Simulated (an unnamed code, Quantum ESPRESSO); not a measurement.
# 2H-MoSe2, 1 layer against a metal electrode: the electrode's level over the Fermi level at a withheld member of a series

Method. Quantum ESPRESSO 7.5, PBE, GBRV ultrasoft. The slab is relaxed neutral under PBE-D3(BJ), then held. ESM with bc3: vacuum below and a metal electrode about 6 Å above the top atoms. Fermi-Dirac smearing of 0.004 Ry and a dense mesh. Charges are set per cell from the starting area. The series steps the charge of the slab (positive: electrons removed).

| charge of the slab | electrode's level over the Fermi level (eV) |
| --- | --- |
| 1 ×10¹³ e/cm² | 6.143 |
| 2 ×10¹³ e/cm² | 7.112 |
| 3 ×10¹³ e/cm² | 8.070 |
| 4.5 ×10¹³ e/cm² | 9.500 |
| 6 ×10¹³ e/cm² | 10.930 |
| 7 ×10¹³ e/cm² | 11.886 |

To predict: What is the electrode's level over the Fermi level at 8 ×10¹³ e/cm²?

**Fit.** The rows at 6 ×10¹³ e/cm² and 7 ×10¹³ e/cm² give a slope of (11.886 − (10.930))/(7 − (6)) = 0.956, so a straight line gives 12.842 eV. A parabola through these and the row at 4.5 ×10¹³ e/cm² gives 12.844 eV.

**The withheld run.** 12.841 eV. The line misses by +0.001 and the parabola by +0.003 eV. Both misses are under 5 % of the step from the nearer row.

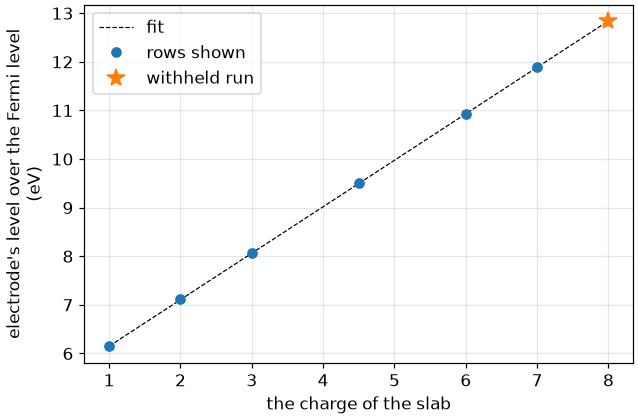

The rows shown, the fit and the withheld run.

Caveats: Vacuum fills the gap; ions don't answer the charge; added electrons can spill towards the electrode at the most negative charges. Charges count on the starting cell, which the relaxation changed by some per cent. Members without a usable value, or on the other side of zero field or charge, are not listed.

Wall times in the study that this comes from, which may hold more runs than are used here (Quantum ESPRESSO's pw.x, SCF, PBE, MoSe2, 3 atoms, k-mesh 24×24×1, cutoff 40 Ry): 10 runs, 51 to 70 s each, on 4 MPI ranks of Intel Xeon Platinum 8488C (Sapphire Rapids), shared host.
